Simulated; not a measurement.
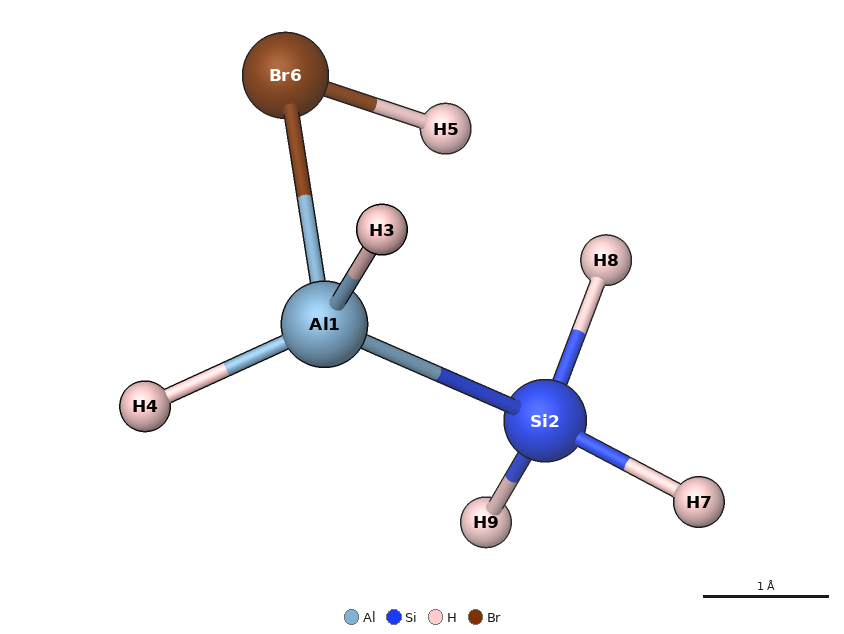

The picture comes from a calculation with the program.

Geometry: start.

What is the geometry at Br6?

Br6 has 2 neighbours (Al1 at 2.58, H5 at 1.47 Å); the arrangement is bent.

Describe the coordination of atom 2.

Si2 has 4 neighbours (Al1 at 2.47, H7 at 1.50, H8 at 1.53, H9 at 1.50 Å); the arrangement is tetrahedral.

Cost: the PBE0-D4/def2-SVP run behind this (9 atoms in its input) took 52 s (wall time) on 4 threads of Arm Neoverse V1. The host was shared, so the time is rough. The program was a development build.
